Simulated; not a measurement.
**F2H4N2Si: density, localisation and related maps**

```xyz
9

Si   -0.4793   -0.0732    0.6209
N     1.0216    0.0381   -0.5413
N    -1.6198    0.1383   -0.4576
H     0.5583    0.1931   -1.4369
F     0.0156    0.9906    1.7121
F    -0.0887   -1.4487    1.3439
H     1.6387    0.8170   -0.3318
H     1.5689   -0.8166   -0.5784
H    -2.6152    0.1617   -0.3309
```

The product side of a reaction path; geometry: PBE0-D4/def2-TZVP.

These are results of an electronic-structure code, RKS PBE0-D4/def2-TZVPP, not measurements.

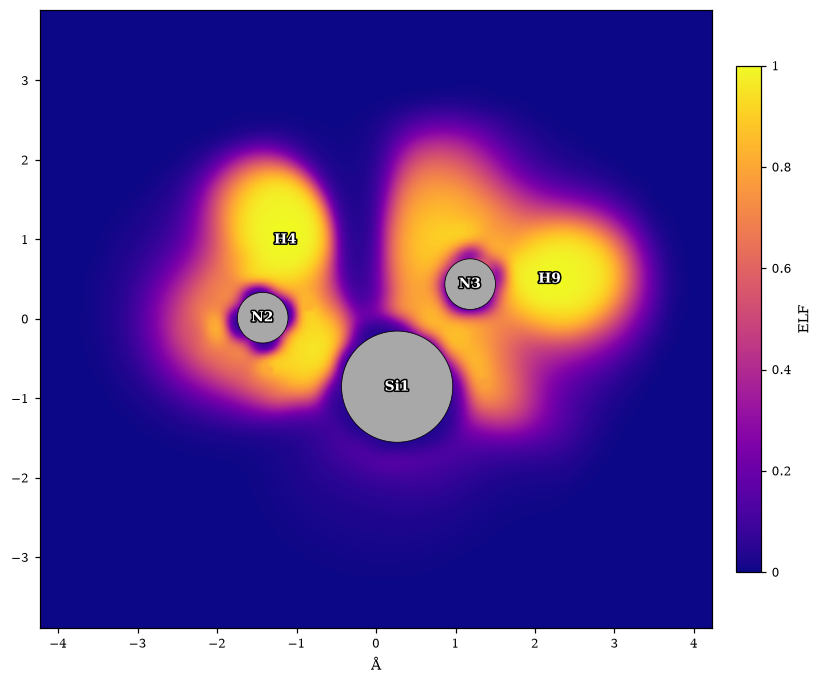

Figure 1. ELF on the plane of atoms Si1, N2 and H4. Grey discs cover the atomic cores.

Q: What do the fields say about this system?

A:
- The section cuts through Si, N and H sites.
- Si–N (1.58 Å): the ELF peaks at about 0.85 between the atoms: a polar covalent bond.
- N–H (1.00 Å): the ELF climbs to about 1 towards the hydrogen, as it does in any bond to H (a covalent bond by its length).
- The ELF also peaks beside N3, away from the bonds: lone-pair regions.

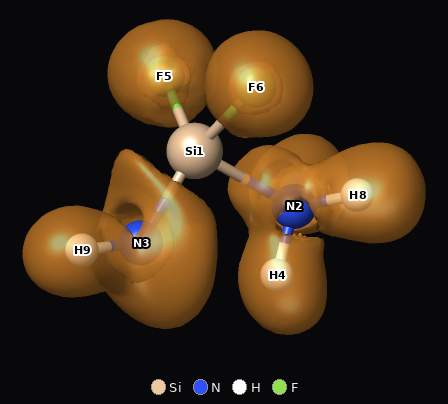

Figure 2. Isosurface of the ELF at 0.75 (orange), seen at a tilt. Core shells and regions of very low density are left out.

Q: What do the ELF domains correspond to?

A: At this value the surface marks out two regions wrapped around F (its lone pairs, merged into a ring or cap), one joined region spread over several atoms (H, N), in which their bonds and any lone pairs are merged and one joined region spread over several atoms (H, N, Si), in which their bonds and any lone pairs are merged. Profiles from the grid: Si–F (1.60 Å): the ELF peaks at about 0.85 in the valence shell of F, 0.6 Å from its nucleus, and is about 0.55 at the midpoint.

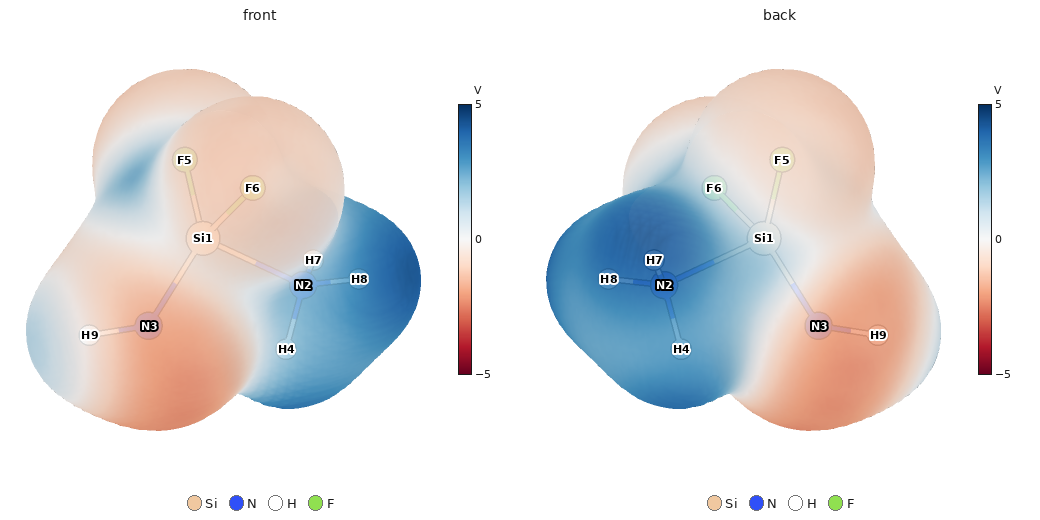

Figure 3. The molecular electrostatic potential painted on the density surface at 0.004 e/bohr³, seen from the front and from behind; the colour scale runs from red (negative) to blue (positive).

Q: Describe the electrostatic potential map.

A: The most negative region (about −2.3 V) lies over N3, the most positive (about +4.2 V) over H7 and H8. N3 is a likely acceptor of a hydrogen bond.

A run of the PBE0-D4/def2-TZVPP calculation behind this (9 atoms in its input) took 2.2 s on 4 threads of Arm Neoverse V2. The command was `dft run in.yaml --threads 4 --pin off --events-out ev --progress --plain --max-ram 9574MiB`. The host was shared, and the program was a development build.
